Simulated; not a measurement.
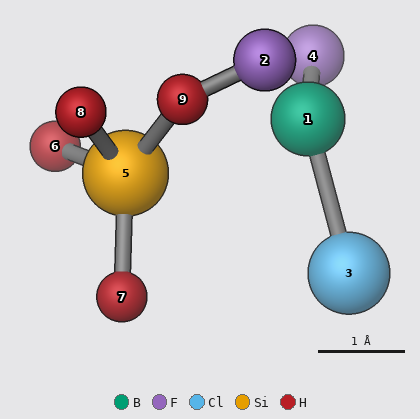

*The starting structure (ball-and-stick view, seen at a tilt; atoms are numbered from 1 in the order of the input).*

**Geometry relaxation of BSiH₄ClF₂ (part 1 of 2)**

The run: geometry relaxation of BSiH₄ClF₂. Method and program: RKS B3LYP-D4/6-31G*.

The input holds or restrains some coordinates. It belongs to a series of runs on one base structure; here: pulled along the bonds that form and break, towards end A. Figures and captions count atoms from 1; the log counts them from 0 in places.

**Input**
```yaml
crystal:
  periodic: [false, false, false]
  atoms:
    - { symbol: B, position_ang: [0.0, 0.0, 0.0] }
    - { symbol: F, position_ang: [0.0, 0.0, 1.67] }
    - { symbol: Cl, position_ang: [1.6108, 0.0, -0.93] }
    - { symbol: F, position_ang: [-1.1431, 0.0, -0.66] }
    - { symbol: Si, position_ang: [0.4732, -2.0821, 0.7095] }
    - { symbol: H, position_ang: [-0.4416, -3.0308, 0.0812] }
    - { symbol: H, position_ang: [1.847, -2.4197, 0.3481] }
    - { symbol: H, position_ang: [0.3219, -2.1489, 2.1601] }
    - { symbol: H, position_ang: [0.2364, -1.0402, 1.6785] }
basis:
  gaussian: { orbitals: "6-31G*" }
hamiltonian:
  xc: b3lyp
  dispersion: d4
relax:
  f_tol: 0.15
  max_steps: 25
  restrain:
    - { distance: [0, 4], at: 3.15, k: 30.0 }
    - { distance: [8, 1], at: 2.12, k: 30.0 }
    - { distance: [0, 1], at: 1.32, k: 30.0 }
    - { distance: [8, 4], at: 1.46, k: 30.0 }
output:
  orbitals: {}
```

Launch command:
```bash
dft run input.yaml --threads 2 --pin off --max-ram 3072MiB --backend cpu --events-out ev --progress --plain --runs-dir out
```

**Log**
```
The last accepted step is kept in [file] (removed where the run ends without a failure and the disk answers)
Engine: dft, x86_64-unknown-linux-gnu
Functional definition: B3LYP
  parameter a0 = 0.2
  parameter ax = 0.72
  parameter ac = 0.81
  exchange = (1 - a0 - ax)*slater_x + ax*b88_x + a0*exact_x
  correlation = (1 - ac)*vwn_rpa_c + ac*lyp_c
935 factors; integrals over basis functions are off by at most 7.0e-4 eV
mean field evaluation 1: about -26571.1026 eV, gradient 3.2e1 eV
mean field evaluation 2: about -26569.4883 eV, gradient 4.8e1 eV
mean field evaluation 4: about -26572.9616 eV, gradient 1.1e0 eV
mean field evaluation 8: about -26572.9840 eV, gradient 5.5e-2 eV
mean field evaluation 16: about -26572.9840 eV, gradient 7.7e-5 eV
mean field -26572.98400117 eV, -976.5391502276 hartree, gradient 7.7e-5 eV, S^2 0.000000; 0 other end points of the search recorded, 0 dependent functions left out
the calculation of the forces begins
reference -26572.98423261 eV, -976.5391587329 hartree; 29, 29 occupied and 62, 62 virtual orbitals, 935 factors
relax step   1: F+E_penalty+E_count = -26573.31398624 eV  Δ(F+E_penalty+E_count) = +0.000e0 eV  max|allowed force component| = 6.179e0 eV/Å  E_restraint = 30.63221112 eV  max|allowed force component, restraints' pulls added| = 3.699e1 eV/Å  Δτ_max = 0.0000 Å  (26 SCF iters, accepted)
  distance B 0 - Si 4 = 2.2500 Å
  distance H 8 - F 1 = 1.0668 Å
  distance B 0 - F 1 = 1.6700 Å
  distance H 8 - Si 4 = 1.4424 Å
these checks for a lower state are left out or cut short: starts, cluster_reference, orbital_swaps, neighbouring_geometries, increment
935 factors; integrals over basis functions are off by at most 8.7e-4 eV
mean field -26573.81657167 eV, -976.5697466292 hartree, gradient 2.7e-5 eV, S^2 0.000000; 0 other end points of the search recorded, 0 dependent functions left out
[... from here on the field's lines of each further geometry are left out, up to the last ...]
relax step   2: F+E_penalty+E_count = -26574.14277088 eV  Δ(F+E_penalty+E_count) = -8.288e-1 eV  max|allowed force component| = 4.092e0 eV/Å  E_restraint = 15.12957797 eV  max|allowed force component, restraints' pulls added| = 2.599e1 eV/Å  Δτ_max = 0.1948 Å  (34 SCF iters, accepted)
relax step   3: F+E_penalty+E_count = -26574.97740818 eV  Δ(F+E_penalty+E_count) = -8.346e-1 eV  max|allowed force component| = 3.472e0 eV/Å  E_restraint = 5.52141712 eV  max|allowed force component, restraints' pulls added| = 1.536e1 eV/Å  Δτ_max = 0.1949 Å  (34 SCF iters, accepted)
relax step   4: F+E_penalty+E_count = -26575.79307444 eV  Δ(F+E_penalty+E_count) = -8.157e-1 eV  max|allowed force component| = 2.888e0 eV/Å  E_restraint = 0.93676858 eV  max|allowed force component, restraints' pulls added| = 7.110e0 eV/Å  Δτ_max = 0.1948 Å  (33 SCF iters, accepted)
relax step   5: F+E_penalty+E_count = -26577.11770618 eV  Δ(F+E_penalty+E_count) = -1.325e0 eV  max|allowed force component| = 2.621e0 eV/Å  E_restraint = 0.05031889 eV  max|allowed force component, restraints' pulls added| = 2.621e0 eV/Å  Δτ_max = 0.1950 Å  (29 SCF iters, accepted)
relax step   6: F+E_penalty+E_count = -26578.08810190 eV  Δ(F+E_penalty+E_count) = -9.704e-1 eV  max|allowed force component| = 2.193e0 eV/Å  E_restraint = 0.01071749 eV  max|allowed force component, restraints' pulls added| = 2.193e0 eV/Å  Δτ_max = 0.1909 Å  (29 SCF iters, accepted)
relax step   7: F+E_penalty+E_count = -26578.82915574 eV  Δ(F+E_penalty+E_count) = -7.411e-1 eV  max|allowed force component| = 1.415e0 eV/Å  E_restraint = 0.00342500 eV  max|allowed force component, restraints' pulls added| = 1.415e0 eV/Å  Δτ_max = 0.1935 Å  (27 SCF iters, accepted)
relax step   8: F+E_penalty+E_count = -26579.29326897 eV  Δ(F+E_penalty+E_count) = -4.641e-1 eV  max|allowed force component| = 7.586e-1 eV/Å  E_restraint = 0.00471727 eV  max|allowed force component, restraints' pulls added| = 7.961e-1 eV/Å  Δτ_max = 0.2000 Å  (27 SCF iters, accepted)
relax step   9: F+E_penalty+E_count = -26579.41489234 eV  Δ(F+E_penalty+E_count) = -1.216e-1 eV  max|allowed force component| = 5.474e-1 eV/Å  E_restraint = 0.00491782 eV  max|allowed force component, restraints' pulls added| = 2.406e-1 eV/Å  Δτ_max = 0.2000 Å  (28 SCF iters, accepted)
relax step  10: F+E_penalty+E_count = -26579.43098154 eV  Δ(F+E_penalty+E_count) = -1.609e-2 eV  max|allowed force component| = 5.051e-1 eV/Å  E_restraint = 0.00394444 eV  max|allowed force component, restraints' pulls added| = 1.394e-1 eV/Å  Δτ_max = 0.1050 Å  (28 SCF iters, accepted)
relax step  11: F+E_penalty+E_count = -26579.45343272 eV  Δ(F+E_penalty+E_count) = -2.245e-2 eV  max|allowed force component| = 5.070e-1 eV/Å  E_restraint = 0.02577335 eV  max|allowed force component, restraints' pulls added| = 8.082e-1 eV/Å  Δτ_max = 0.1920 Å  (27 SCF iters, accepted)
relax step  12: F+E_penalty+E_count = -26579.43687478 eV  Δ(F+E_penalty+E_count) = +1.656e-2 eV  max|allowed force component| = 5.311e-1 eV/Å  E_restraint = 0.00621579 eV  max|allowed force component, restraints' pulls added| = 2.845e-1 eV/Å  Δτ_max = 0.0769 Å  (28 SCF iters, accepted)
the calculation of the forces begins
reference -26579.14735850 eV, -976.7656494318 hartree; 29, 29 occupied and 62, 62 virtual orbitals, 935 factors
relax step  13: F+E_penalty+E_count = -26579.44756755 eV  Δ(F+E_penalty+E_count) = -1.069e-2 eV  max|allowed force component| = 5.881e-1 eV/Å  E_restraint = 0.00552518 eV  max|allowed force component, restraints' pulls added| = 7.065e-2 eV/Å  Δτ_max = 0.0635 Å  (28 SCF iters, accepted)
```

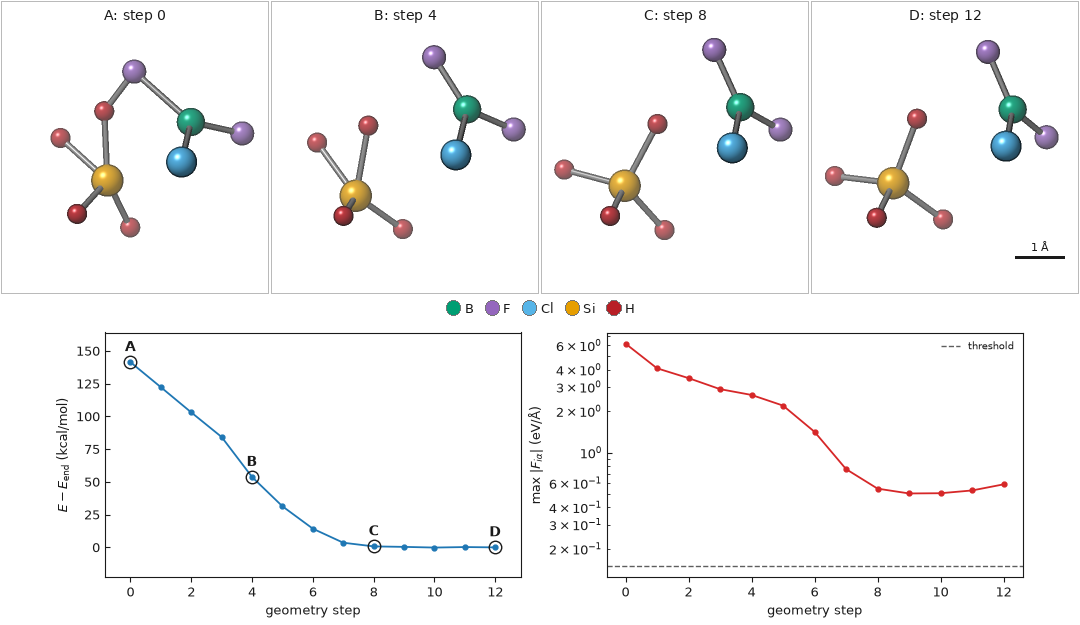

*Frames of the restrained relaxation (ball-and-stick view, seen at a tilt) above the curves, on which the letters mark them (the first geometry is step 0 here and step 1 in the log).*

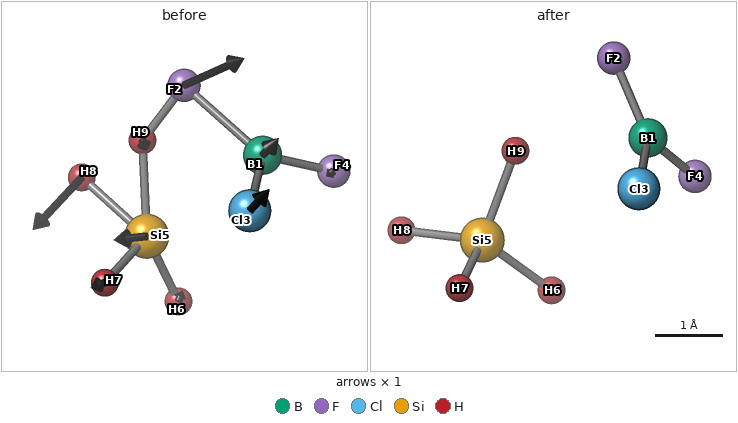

*Before (left) and after (right) the restrained relaxation, at one scale (ball-and-stick view, seen at a tilt). The black arrows give the displacements, at true length.*

The atom that moves furthest after the best rigid fit is H8 (1.19 Å). By element the largest moves are H 1.19 Å, F 1.13 Å, Si 0.57 Å, Cl 0.46 Å, B 0.40 Å. Among the contacts that change: F2–H9 1.067 → 2.133 Å, B1–F2 1.670 → 1.318 Å, B1–Cl3 1.860 → 1.757 Å, Si5–H9 1.442 → 1.469 Å. Bonds break: F2–H9 (1.07 → 2.13 Å). Among the angles that change: H8–Si5–H9 49.4° → 108.4°, H6–Si5–H9 131.0° → 109.9°, H7–Si5–H9 119.2° → 109.1°. After 12 geometry steps the energy has fallen by 141.4 kcal/mol. Largest force component: 6.2 eV/Å at the start, 0.59 eV/Å at the end. (Atoms are counted from 1 in the order of the input.)

```
  distance B 0 - Si 4 = 3.1606 Å
  distance H 8 - F 1 = 2.1332 Å
  distance B 0 - F 1 = 1.3181 Å
  distance H 8 - Si 4 = 1.4688 Å
935 factors; integrals over basis functions are off by at most 7.2e-4 eV
mean field -26579.14712284 eV, -976.7656407715 hartree, gradient 1.1e-5 eV, S^2 0.000000; 1 other end points of the search recorded, 0 dependent functions left out
the calculation of the forces begins
reference -26579.14735850 eV, -976.7656494318 hartree; 29, 29 occupied and 62, 62 virtual orbitals, 935 factors
Total energy: -26579.44780321 eV, -976.7766905710 hartree
Atom 0 at    -0.026161     0.391949    -0.075860 Å, force    -0.131006     0.333312    -0.075791 eV/Å
Atom 1 at    -0.119702     0.974137     1.102972 Å, force    -0.074073     0.354325    -0.100731 eV/Å
Atom 2 at     1.481473     0.447922    -0.976621 Å, force     0.048534     0.003098    -0.032428 eV/Å
Atom 3 at    -1.098225    -0.143344    -0.623692 Å, force     0.008268     0.004755     0.000361 eV/Å
Atom 4 at     0.532205    -2.479123     1.121919 Å, force     0.112753    -0.588127     0.076111 eV/Å
Atom 5 at    -0.514894    -2.899246     0.159889 Å, force    -0.005711     0.005929    -0.001735 eV/Å
Atom 6 at     1.870695    -2.630901     0.501116 Å, force     0.002056    -0.002601     0.005521 eV/Å
Atom 7 at     0.447006    -3.309993     2.350861 Å, force    -0.001965     0.004197    -0.007126 eV/Å
Atom 8 at     0.332204    -1.073100     1.496817 Å, force     0.041145    -0.114888     0.135818 eV/Å
Dipole moment:    -0.017771    -0.070008     0.057802 e Å
```

**Trajectory as extended XYZ (Å, eV, eV/Å), 13 frames, from step=1 to step=13**
```
9
Properties=species:S:1:pos:R:3:forces:R:3 step=1 energy=-26573.31399
B     0.0000    0.0000    0.0000    1.8562  -5.7898   0.0387
F     0.0000    0.0000    1.6700   -1.0942   6.1789   0.9108
Cl    1.6108    0.0000   -0.9300   -0.4883   2.3240  -0.0341
F    -1.1431    0.0000   -0.6600   -0.3370   1.7812   0.4652
Si    0.4732   -2.0821    0.7095    0.7346  -4.2923  -5.6881
H    -0.4416   -3.0308    0.0812   -0.4063  -0.6776   0.2623
H     1.8470   -2.4197    0.3481    0.4095  -0.3951   0.4271
H     0.3219   -2.1489    2.1601    0.0196  -0.7108   1.2519
H     0.2364   -1.0402    1.6785   -0.6942   1.5815   2.3662
9
Properties=species:S:1:pos:R:3:forces:R:3 step=2 energy=-26574.14277
B    -0.0151    0.1187    0.0103    1.4909  -3.7263   1.9849
F    -0.0355    0.1776    1.5982   -0.7093   4.0917  -2.3660
Cl    1.6006    0.0316   -0.9274   -1.1762   1.8025   0.4329
F    -1.1508    0.0256   -0.6558    0.2769   1.2265   0.5991
Si    0.5133   -2.2690    0.7372    0.2774  -0.8516  -1.5476
H    -0.4566   -3.0578    0.0770   -1.0569  -0.9520  -0.1749
H     1.8690   -2.4350    0.3498    1.1093  -0.5268   0.1705
H     0.3229   -2.1651    2.1816    0.1425  -1.5637   1.8386
H     0.2570   -1.1482    1.6866   -0.3547   0.4997  -0.9375
```

Run time: the B3LYP-D4/6-31G* relaxation behind this (9 atoms in its input) needed 47 s of wall time on 2 threads of Intel Xeon Platinum 8175M (Skylake/Cascade Lake), with a peak memory of 0.22 GiB. The host was shared, and the program was a development build.
